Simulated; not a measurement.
# Layer-resolved density of states of Si/K(110)

The density of states of Si/K(110), projected onto the atoms of each layer (PBE, 4 × 4 k-points in the plane). Symbols along the top name the layers, the dashed line is the Fermi level. The brightest or darkest 1 % of values share one colour.

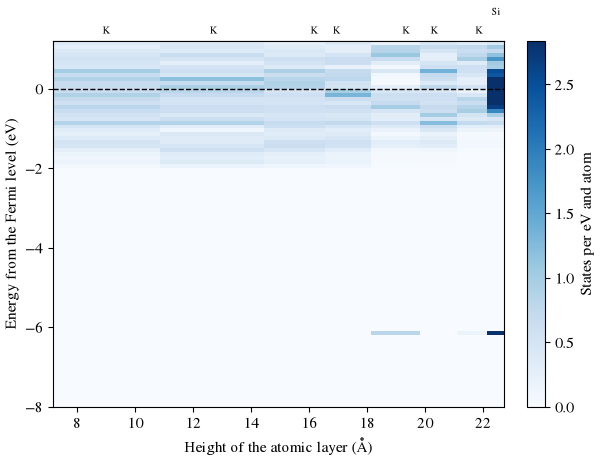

Within 1 eV of the Fermi level the Si layer at 22.4 Å (one atom a cell, where full layers have four) has the most states, 2.58 per eV and atom, and the K layer at 19.3 Å (one atom a cell, where full layers have four) the fewest, 0.47. There is one Si atom to 77.4 Å² of surface. Si sits on the upper face alone, on top of metal atoms; whether it would rather sit elsewhere isn't told here. The lower face is bare. Only some of the empty bands were computed, so the map stops below the last of them and may lack states near its top.

Cost of the run (relaxation of atoms and DOS, PBE, K16Si, 17 atoms, k-mesh 4×4×1, cutoff 420 eV): 11 min of wall time on 4 threads of Intel Xeon Platinum 8259CL at 2.50GHz (Skylake/Cascade Lake), shared host.
